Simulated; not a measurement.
# ZnS(1−x)Se(x) (zinc blende start): gap on mesh against x, fitted and tested on a withheld row

System: ZnS(1−x)Se(x) (zinc blende start). Ordered cells of 8 atoms, one for each x, each relaxed inside the symmetry of its start. From the study “ZnS(1−x)Se(x) (zinc blende start): ordered cells across the composition range”.

Method: DFT LDA, scalar-relativistic, plane waves, PAW; PAW set soft_1. Settings shared by all rows: cutoff 420 eV, 6×6×6 k-mesh. The PAW files were made for PBE; the program adapts parts of them to the functional of the run, but their partial waves stay those of PBE, an approximation that was not tested in this session.

One ordering for each x.

The table, with one value held back:

```csv
x,gap on mesh (eV)
0,2.1196
0.25,1.8151
0.5,?
0.75,1.4082
1,1.2469
```

What gap on mesh should the row at x = 0.5 hold? Fit a suitable law to the other rows.

**Law.** Alloy properties are written as the straight line between the end members (for lattice constants, Vegard's rule) less a bowing term b x (1 − x). In symbols, y = c0 (1 − x) + c1 x − c2 x (1 − x), with gap on mesh in eV.

**Fit.** Least squares on 4 rows gives c0 = 2.11371, c1 = 1.25279 and c2 = 0.381867.

```
   x  computed      fit  computed − fit
   0    2.1196  2.11371         0.00589
0.25    1.8151  1.82688        -0.01178
0.75    1.4082  1.39642         0.01178
   1    1.2469  1.25279        -0.00589
```

The bowing parameter is b = c2 = 0.382 eV; at x = 0.5 it moves the value by -5.7 % from the straight line.

**Prediction.** At x = 0.5 the law predicts 1.58778 eV. The computed value is 1.5723 eV, 0.01548 below the prediction (1.0 % of it). The row lies between fitted rows, so this is an interpolation.

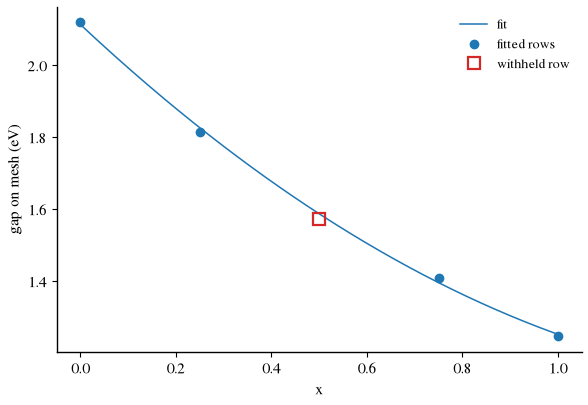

The rows, the fitted law and the withheld row.

Wall times in the study that this comes from, which may hold more runs than are used here (LDA, 8 atoms, k-mesh 6×6×6, cutoff 420 eV), all on 4 threads of Arm Neoverse V2, shared host:

| run | formula | runs | wall time |
| --- | --- | --- | --- |
| cell relaxation | ZnS | 2 | 7.5 to 20 s each |
| DFPT phonons | ZnS | 1 | 78 s |
| cell relaxation | ZnSe | 2 | 13 to 29 s each |
| DFPT phonons | ZnSe | 1 | 3 min |
| cell relaxation | Zn2SeS | 2 | 22 to 56 s each |
| DFPT phonons | Zn2SeS | 1 | 5.7 min |
| cell relaxation | Zn4SeS3 | 2 | 12 to 21 s each |
| DFPT phonons | Zn4SeS3 | 1 | 3.3 min |
| cell relaxation | Zn4Se3S | 2 | 13 to 33 s each |
| DFPT phonons | Zn4Se3S | 1 | 4.9 min |

[Logs are printed without paths, hosts, clocks, repeated set-up lines and the standing remarks that a program may print on its own settings, such as how far it seeks lower states.]

[Hosts, paths, dates, database ids (printed as entryN), source tags and the programs' standing remarks are cut or masked in the printed files.]
